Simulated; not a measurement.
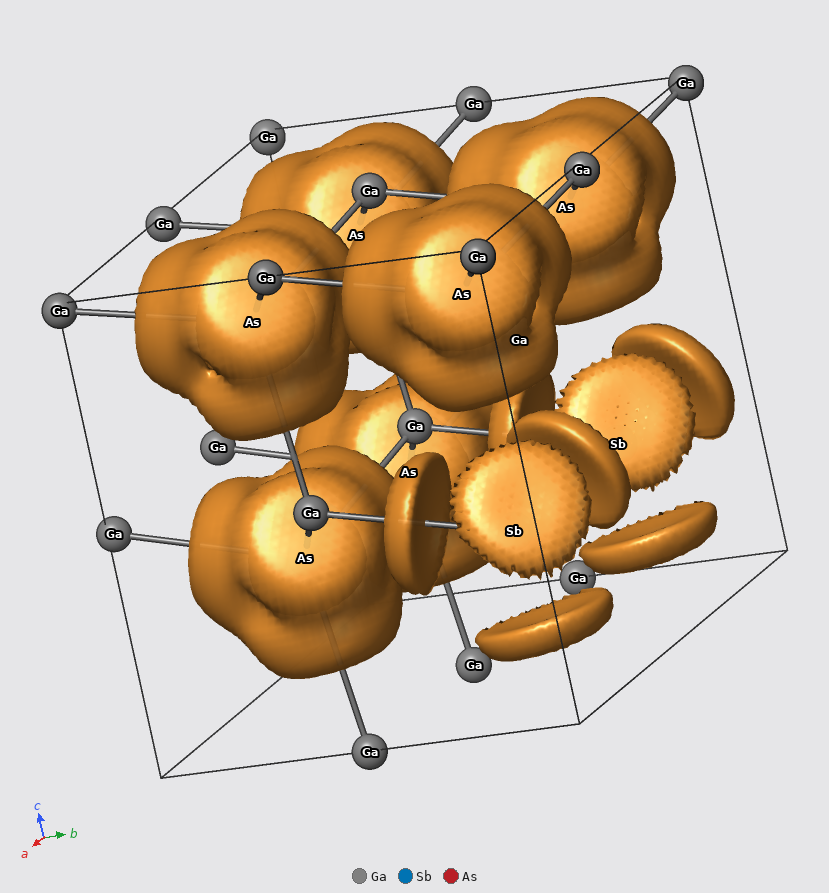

*Ga$_{4}$SbAs$_{3}$. Isosurface of the electron localisation function at 0.6 (orange), seen slightly off an axis. Core shells and regions of very low density are left out. Sticks mark near contacts.*

Space group Amm2; a generated structure, not necessarily the stable one.

Method: DFT r2SCAN, scalar-relativistic, plane waves, PAW.

In a PAW calculation such maps are meaningful between the atoms, not at the nuclei.

**Describe the localisation domains.**

The surface consists of eight regions between bonded Ga–Sb atoms (shared pairs) and six regions on As in which the atom's valence shell and bonds are merged, counted in one cell of 16 atoms. Regions shared between cells count once.

Values along some short contacts:
Ga–As (2.44 Å): the ELF peaks at about 0.80 between the atoms; a covalent bond. Ga–Sb (2.57 Å): the ELF peaks at about 0.70 between the atoms.

Time and hardware: the run behind this (16 atoms in its input) took 2.6 min (wall time) on 4 threads of Arm Neoverse V2, with a peak memory of 3.3 GiB. The host was shared, so the time is rough. The program was a development build.
